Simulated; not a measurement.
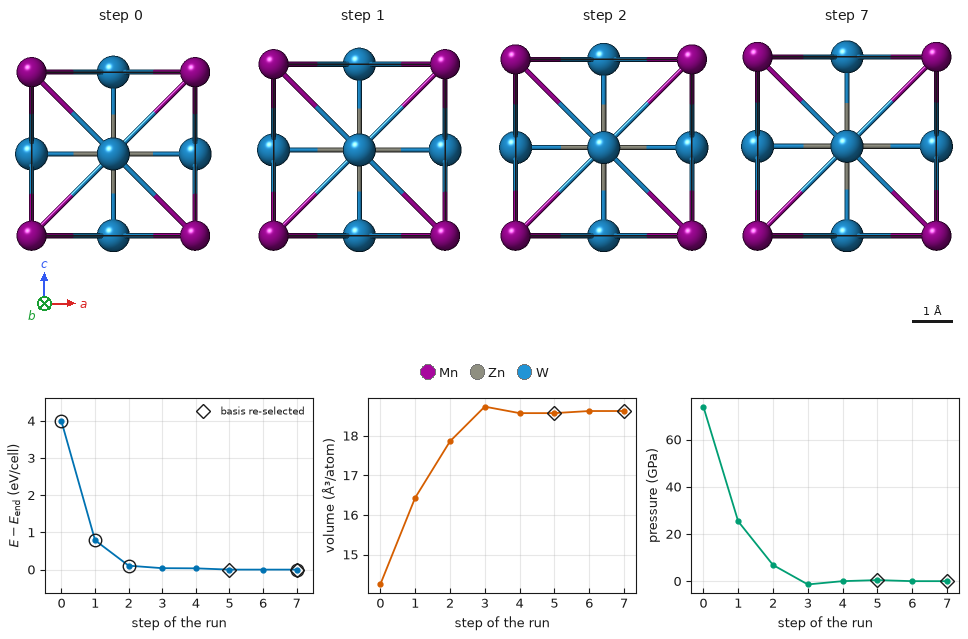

Frames of a relaxation of a crystal of MnZnW₃ (built on the cubic perovskite type) (coarse preliminary run), marked on the history of the run. A ball-and-stick model of the cell of the calculation, seen along the b axis.

Case: cubic perovskite type (Pm-3m, No. 221).

These are results of DFT PBE, scalar-relativistic, plane waves, PAW, not measurements.

Input file:
```yaml
crystal:
  lattice:
    - [4.1452318933, 0.0, 0.0]
    - [0.0, 4.1452318933, 0.0]
    - [0.0, 0.0, 4.1452318933]
  atoms:
    - { symbol: Mn, position: [0.0, 0.0, 0.0], spin: 3.31 }
    - { symbol: Zn, position: [0.5, 0.5, 0.5] }
    - { symbol: W, position: [0.0, 0.5, 0.5] }
    - { symbol: W, position: [0.5, 0.0, 0.5] }
    - { symbol: W, position: [0.5, 0.5, 0.0] }
basis:
  ecutwfc: 420
kpoints:
  mp_grid: { grid: [4, 4, 4] }
hamiltonian:
  xc: pbe
scf:
  occupations: { method: gaussian, width: 0.1 }
  lower_state_search: "off"
output:
  forces: true
  stress: true
  eigenvalues: true
  populations: true
magnetization:
  spin_polarized: true
relax:
  adjacent_minimum: "off"
  f_tol: 0.04
  max_steps: 70
  cell: { stress_tol: 0.4 }
```

Launched with:
```bash
dft run input.yaml --threads 1 --pin off --max-ram 2560MiB --backend cpu --events-out ev --progress --plain --runs-dir out
```

**Describe the path.**

The energy falls by 3.984 eV per cell of the calculation in 5 accepted moves (7 points after the start). All forces vanish by symmetry, so only the cell relaxes. Pressure: 73.95 GPa at the start and 0.02 GPa at the end. At 2 points the geometry stayed and the basis and grid were re-selected for the new cell (energy shift of 34.4 meV per cell of the calculation at most each time). The atoms keep their places relative to the cell (all moves are under 0.005 Å). Cell: a = b = c 4.145 → 4.533 Å (+9.3 %). Volume +30.7 %. Near-neighbour distances that change, for instance: Mn1–W3 2.931 → 3.205 Å, W3–W4 2.931 → 3.205 Å, Zn2–W3 2.073 → 2.266 Å. The space group stays Pm-3m (No. 221). Cost: 47 s on 1 thread of Arm Neoverse V2 (shared host), peak memory 0.42 GiB. Energy changes below include the shifts from bases selected anew. From step 0 to 1: volume +15.3 %, energy −3.196 eV per cell of the calculation. From step 1 to 2: volume +8.7 %, energy −0.683 eV per cell of the calculation. From step 2 to 7: volume +4.3 %, energy −0.106 eV per cell of the calculation.

Limits of the set-up: the k-point mesh may be coarse for a cell with partly filled bands.
